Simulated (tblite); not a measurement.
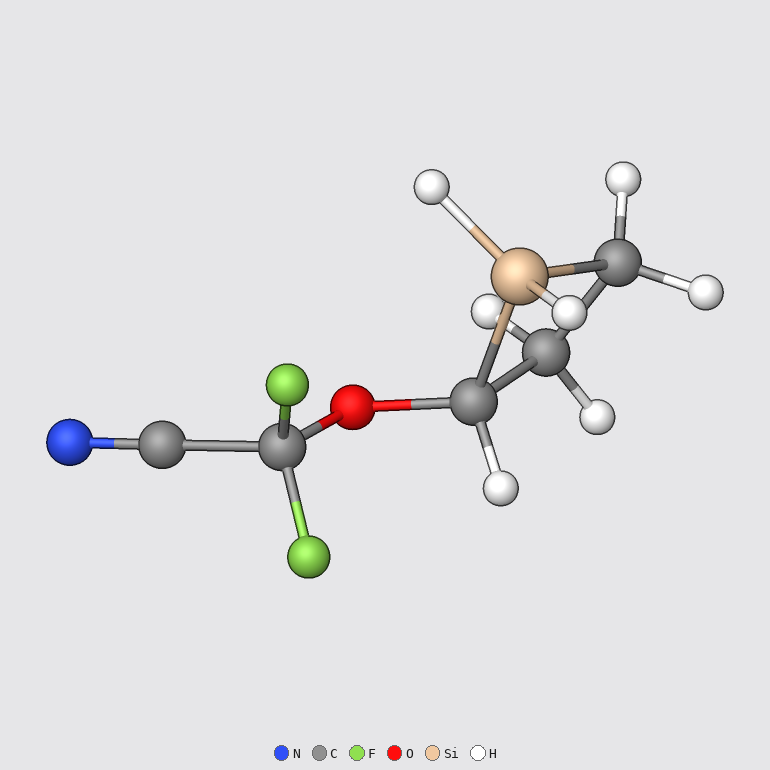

Simulated data, not a measurement (program: tblite).

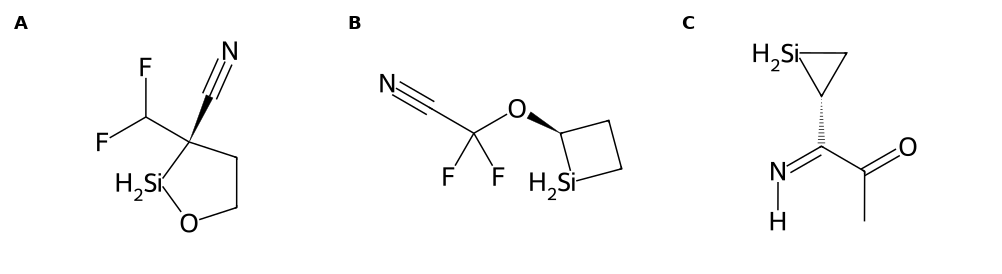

**Which structural formula matches the 3D model?**

B, `N#CC(F)(F)O[C@H]1CC[SiH2]1`.

Time and hardware: 3 timed runs behind this (inputs of 17 atoms) took 0.56 to 0.71 s of wall time each, on one thread of Arm Neoverse V1 or Arm Neoverse V2. The hosts were shared with other jobs.
